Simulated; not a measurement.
A series of calculations on GeH$_{4}$O

### Relaxation

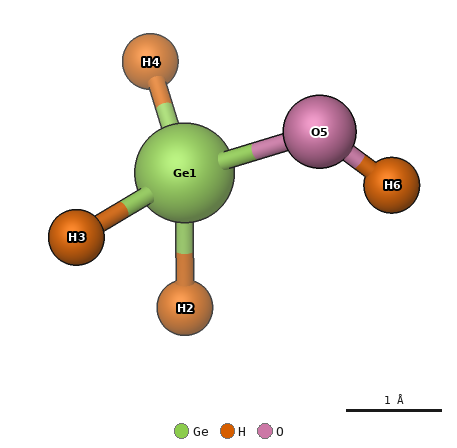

GeH₄O, before the relaxation. A ball-and-stick model, seen from a free direction.

The run was meant to prepare an end point of a later path (reaction) calculation, from a guessed geometry; whether the relaxed structure still is that end point isn't judged here.

Method: RKS PBE-D4/def2-SVP.

The input:
```yaml
crystal:
  periodic: [false, false, false]
  atoms:
    - { symbol: Ge, position_ang: [0.126341, 0.026478, 0.10914] }
    - { symbol: H, position_ang: [0.544408, -0.020169, 1.584831] }
    - { symbol: H, position_ang: [1.653779, -0.065363, 0.017561] }
    - { symbol: H, position_ang: [-0.550385, 1.307254, -0.415648] }
    - { symbol: O, position_ang: [-0.73497, -1.432418, -0.512864] }
    - { symbol: H, position_ang: [-1.155273, -1.905283, 0.229479] }
basis:
  gaussian: { orbitals: def2-SVP }
hamiltonian:
  xc: pbe
  dispersion: d4
relax:
  f_tol: 0.03
  max_steps: 50
```

Command:
```bash
dft run input.yaml --threads 1 --pin off --max-ram 2048MiB --backend cpu --events-out ev --progress --plain --runs-dir out
```

What does the optimiser find from here?

The atom that moves furthest after the best rigid fit is H3 (0.41 Å). Largest moves by element: H 0.41 Å, O 0.37 Å, Ge 0.18 Å. Near-neighbour distances that change, for instance: Ge1–H2 1.534 → 1.558 Å, Ge1–H4 1.541 → 1.558 Å, Ge1–H3 1.533 → 1.545 Å. Bond angles that change, for instance: H2–Ge1–H3 77.5° → 111.0°, H3–Ge1–O5 114.0° → 103.7°, H2–Ge1–H4 118.2° → 109.4°. After 6 accepted moves (7 points after the start) the energy has fallen by 0.621 eV. The largest force component goes from 1.5 to 0.024 eV/Å. The line search rejected the trial step at point 6 of the run, counted from 0. The run took 8.9 s on 1 thread of Arm Neoverse V2 (shared host), peak memory 0.11 GiB.

Final geometry:

```xyz
6

Ge    0.2617   -0.0208    0.2257
H     0.3283    0.0463    1.7804
H     1.6791   -0.0383   -0.3880
H    -0.5624    1.1874   -0.3101
O    -0.4582   -1.5816   -0.3196
H    -1.3647   -1.6824    0.0241
```

After the run, drawn alike:

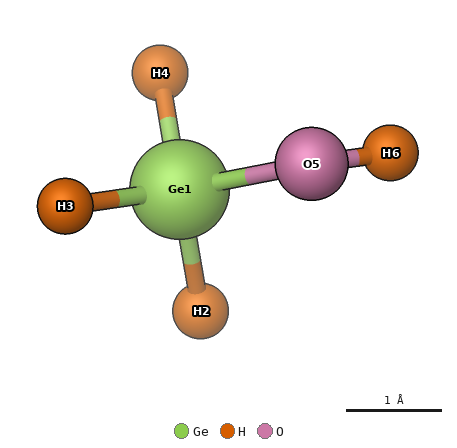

### Relaxation

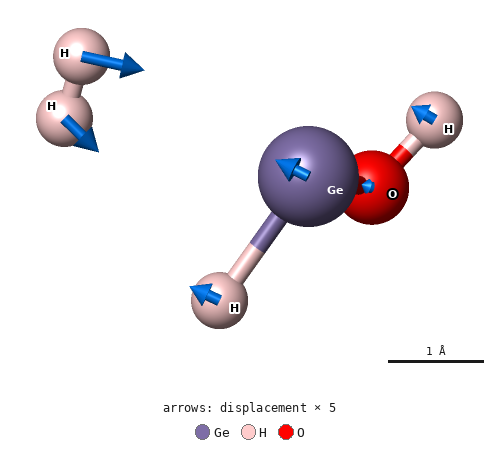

This is a relaxation of GeH4O. The starting structure is drawn; blue arrows show the displacements, magnified 5 times. The two geometries are superimposed by the best rigid fit.

The picture is a ball-and-stick view, seen at a tilt.

The run was meant to prepare an end point of a later path (reaction) calculation, from a guessed geometry; whether the relaxed structure still is that end point isn't judged here.

These are results of RKS PBE-D4/def2-SVP, not measurements.

The input:
```yaml
crystal:
  periodic: [false, false, false]
  atoms:
    - { symbol: Ge, position_ang: [-0.952686, 0.101508, 0.430222] }
    - { symbol: H, position_ang: [1.631406, 0.028389, 1.367763] }
    - { symbol: H, position_ang: [1.779785, 0.254196, 0.697002] }
    - { symbol: H, position_ang: [-0.251384, 1.013557, -0.707573] }
    - { symbol: O, position_ang: [-0.945548, -1.378083, -0.62932] }
    - { symbol: H, position_ang: [-1.377674, -2.109066, -0.145594] }
basis:
  gaussian: { orbitals: def2-SVP }
hamiltonian:
  xc: pbe
  dispersion: d4
relax:
  f_tol: 0.03
  max_steps: 50
```

Run as
```bash
dft run input.yaml --threads 1 --pin off --max-ram 2048MiB --backend cpu --events-out ev --progress --plain --runs-dir out
```

Question: What happened in the run?

Answer: The energy falls by 0.050 eV in 6 accepted moves (8 points after the start). Largest force component: 1.8 eV/Å at the start, 0.0094 eV/Å at the end. The line search rejected the trial steps at points 2, 5 of the run, counted from 0. The atom that moves furthest after the best rigid fit is H2 (0.14 Å). By element the largest moves are H 0.14 Å, Ge 0.08 Å, O 0.03 Å. Among the contacts that change: H2–H3 0.723 → 0.777 Å.

Limits of the set-up: the start holds two separate molecules, 2.6 Å apart at their closest, whose relative position is a soft coordinate.

### Path

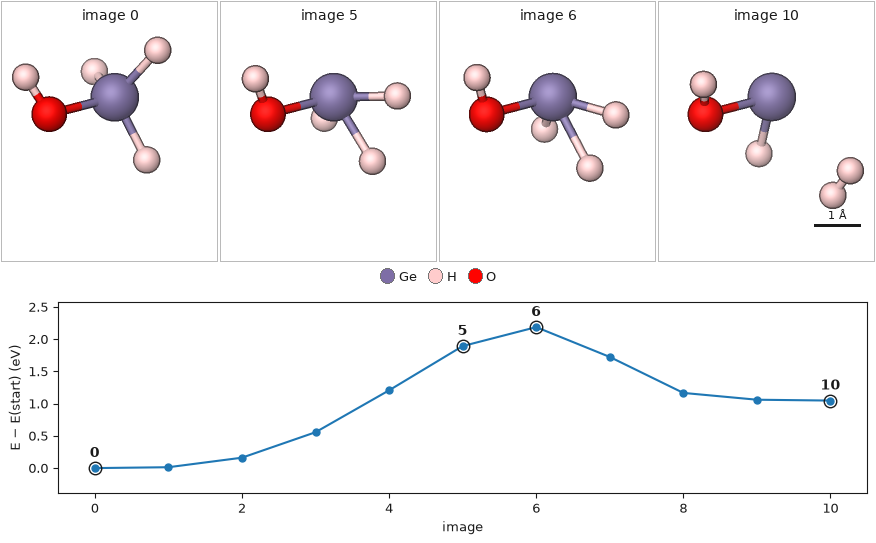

A search for the minimum-energy path of GeH₄O by the nudged elastic band. Images are numbered from 0 (start) to 10 (end). Style: ball-and-stick. Shown at a tilt.

These are results of RKS PBE-D4/def2-SVP, not measurements. Settings: 9 movable images; climbing image; force threshold 0.03 eV/Å; iteration limit 60; starting path through a guess of the saddle point.

Describe the mechanism and the energy profile.

Answer. Breaking: 2 Ge–H (1.54–1.56 → 2.54–2.59 Å). Forming: H–H (2.56 → 0.78 Å). The highest point, image 6, lies 2.19 eV above the start and 1.14 eV above the end; the end is at +1.05 eV relative to the start. The band converged in 17 iterations. The largest component of the band force went from 5.8 to 0.013 eV/Å. The climbing image converged on the top of the path. Its vibrational analysis gives one imaginary mode (1106i cm⁻¹), as a transition state must have.

Cost: 2.5 min on 1 thread of Arm Neoverse V2, with other jobs on the host, peak memory 0.11 GiB.
